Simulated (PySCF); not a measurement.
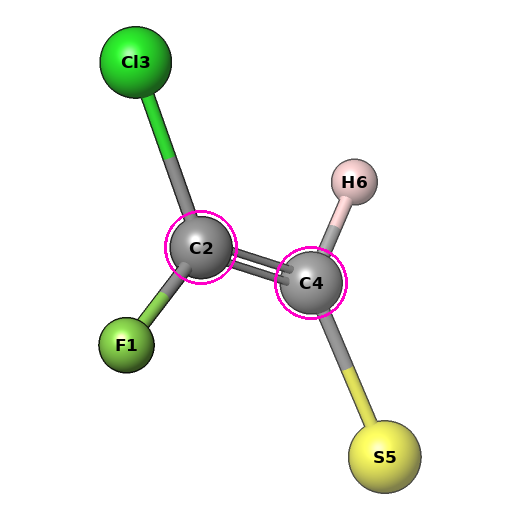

Atoms fade into the background with distance from the viewer. Circles mark the stereogenic atoms. The species has charge −1 and is a spin singlet. The computed structure is the end point of a PBE0-D3(BJ)/def2-SVP optimisation. No frequency run is at hand to confirm it as a minimum.

### What are the Cahn–Ingold–Prelog descriptors?

C2=C4: E.

The PBE0-D3(BJ)/def2-SVP geometry optimisation behind this (6 atoms in its input) needed 19 s of wall time on one thread (processor not recorded).
